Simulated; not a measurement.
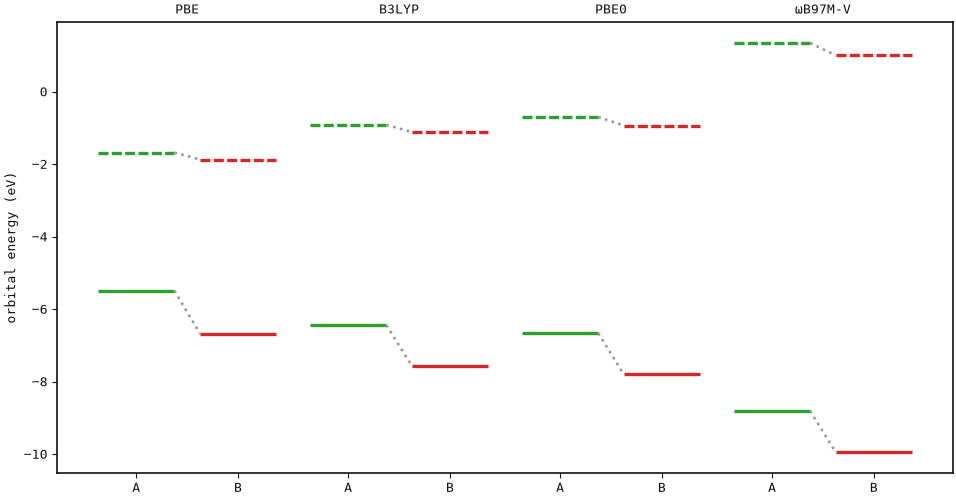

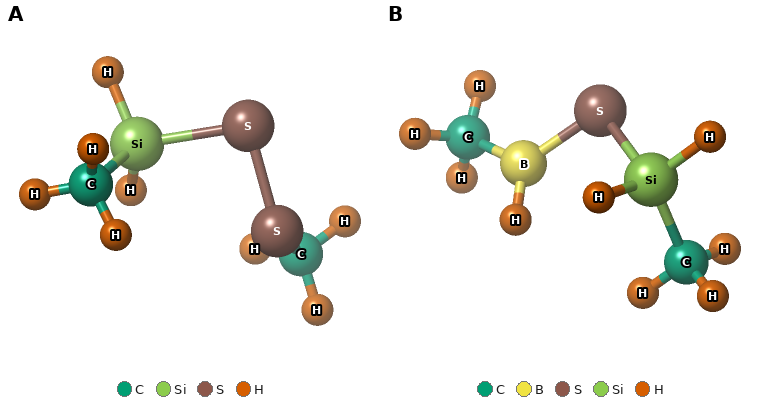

One change: A, C₂H₈S₂Si (SMILES C[SiH2]SSC), becomes B, C₂H₉BSSi (SMILES CBS[SiH2]C). CH₃S (bound through S) on S is replaced by CH₄B (bound through B). HOMO (solid) and LUMO (dashed) computed in def2-TZVPP at PBE0-D4/def2-TZVP geometries, both minima by their frequencies, gas phase. Empty levels above zero depend strongly on the basis.

**What does the change do to HOMO and LUMO?**

PBE: the HOMO falls by 1.18 eV, the LUMO falls by 0.19 eV, and the separation goes from 3.81 to 4.80 eV. B3LYP: the HOMO falls by 1.12 eV, the LUMO falls by 0.20 eV, and the separation goes from 5.53 to 6.45 eV. PBE0: the HOMO falls by 1.13 eV, the LUMO falls by 0.24 eV, and the separation goes from 5.97 to 6.86 eV. ωB97M-V: the HOMO falls by 1.14 eV, the LUMO falls by 0.34 eV, and the separation goes from 10.15 to 10.95 eV.

**Do the functionals agree on the effect?**

They agree on the direction for both levels; the HOMO shift lies between −1.18 and −1.12 eV and the LUMO shift between −0.34 and −0.19 eV, while the separations themselves differ by up to 6.3 eV between functionals.

Caveats: one conformer of each flexible molecule.
